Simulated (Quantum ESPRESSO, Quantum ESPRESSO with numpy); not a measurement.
## Mg2SO (invented, alpha-NaFeO2 type): |S| of electrons against n = N_ionised, fitted and tested on a withheld row

System: Mg2SO (invented, alpha-NaFeO2 type), 1 O, 1 S and 2 Mg in the cell, space group R-3m. Cell as run: a = 5.876, b = 5.876, c = 5.876 Å, angles 33.3, 33.3, 33.3°, 4 atoms. From the study “Mg2SO (invented, alpha-NaFeO2 type): polar coupling, polarons and model mobilities”.

Method: DFT PBE, scalar-relativistic, plane waves, GBRV ultrasoft pseudopotentials (Quantum ESPRESSO 7.5). Settings shared by all rows: cutoff 45 Ry, fixed occupations. The continuum model cannot tell whether a carrier traps itself on a few atoms, as holes do in many halides and oxides. Two models stand side by side: the polaron model dresses the carrier and counts polar modes alone, while the relaxation-time model keeps the bare mass and adds acoustic and impurity scattering, so their mobilities need not agree. Hellwarth's formula also reads low where kT is well under the phonon energy, by about 3kT/2ħω. These are closed-form models on parabolic, isotropic bands, good for trends.

Parabolic valleys; elastic rates added, polar scattering with in-scattering (Rode's ladder).

Results; the value marked ? is withheld:

```
n = N_ionised (cm⁻³)  |S| of electrons (μV/K)
            1.000e15                      866
            1.000e16                        ?
            1.000e17                      471
            1.000e18                      279
            1.000e19                      117
            1.000e20                       33
```

**Question.** Fit the rows given and predict the |S| of electrons at n = N_ionised = 1.000e16 cm⁻³.

**Law.** For a non-degenerate semiconductor the Seebeck coefficient moves by (k/e) ln 10 = 198 μV/K for each decade of carriers, a straight line in log10 n. Only rows with |S| over 200 μV/K (a picked bound, near the onset of degeneracy) and past any maximum of |S| are used. In symbols, S = c0 + c1 log10 n, with |S| of electrons in μV/K.

**Fit.** Least squares on 3 rows: the means are 16.6667 for log10 n and 538.667 for the value; the sums about the means are Sxx = 4.66667 and Sxy = -914.333. So c1 = Sxy/Sxx = -195.93 and c0 = 538.667 − c1 × 16.6667 = 3804.14.

```
n = N_ionised (cm⁻³)  log10 n  computed    fit  computed − fit
            1.000e15       15       866  865.2             0.8
            1.000e17       17       471  473.3            -2.3
            1.000e18       18       279  277.4             1.6
```

The slope is -196 μV/K a decade, 99 % of the non-degenerate 198.

**Prediction.** At n = N_ionised = 1.000e16 cm⁻³, log10 n = 16, so the law predicts 669.3 μV/K. The computed value is 668 μV/K, 1.3 below the prediction (0.2 % of it). The row lies between fitted rows, so this is an interpolation.

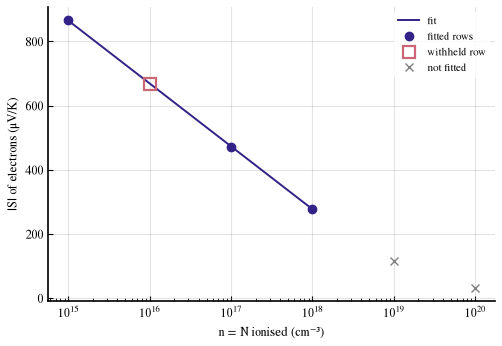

The rows, the fitted law and the withheld row.

Measured cost of this study's runs, whether or not they are used above (PBE, Mg2SO, 4 atoms, cutoff 45 Ry), on shared hosts:

| program | run | k-mesh | dense mesh | hardware | runs | wall time |
| --- | --- | --- | --- | --- | --- | --- |
| Quantum ESPRESSO's pw.x | SCF | 6×6×6 | – | 4 MPI ranks of Arm Neoverse V1 | 1 | 13 s |
| Quantum ESPRESSO's pw.x | cell relaxation | 9×9×9 | – | 4 MPI ranks of Arm Neoverse V1 | 1 | 5.5 min |
| Quantum ESPRESSO's pw.x | SCF | 9×9×9 | – | 4 MPI ranks of Arm Neoverse V1 | 1 | 41 s |
| Quantum ESPRESSO's pw.x | states at fixed density | 12×12×12 | 12×12×12 | 4 MPI ranks of Arm Neoverse V1 | 1 | 52 s |
| Quantum ESPRESSO's pw.x | bands at fixed density | – | – | 4 MPI ranks of Arm Neoverse V1 | 8 | 2.1 to 28 s each |
| Quantum ESPRESSO's pw.x | relaxation of atoms | 6×6×6 | – | 4 MPI ranks of Arm Neoverse V1 | 6 | 42 s to 2.8 min each |
| Quantum ESPRESSO's ph.x | phonons by linear response | 9×9×9 | – | 4 MPI ranks of Arm Neoverse V1 | 1 | 29 min |
| Quantum ESPRESSO's dynmat.x | zone-centre modes, IR and Raman | 9×9×9 | – | 1 thread of Arm Neoverse V1 | 3 | 0.46 s each |

Each time is that of one step. Some steps read the files of earlier runs, which need not all be listed here.

[Launcher and loader lines and one remark on files are left out of these logs.]

[Logs are printed without paths, hosts, clocks, repeated set-up lines and the standing remarks that a program may print on its own settings, such as how far it seeks lower states.]

[Hosts, paths, dates, database ids (printed as entryN), source tags and the programs' standing remarks are cut or masked in the printed files.]
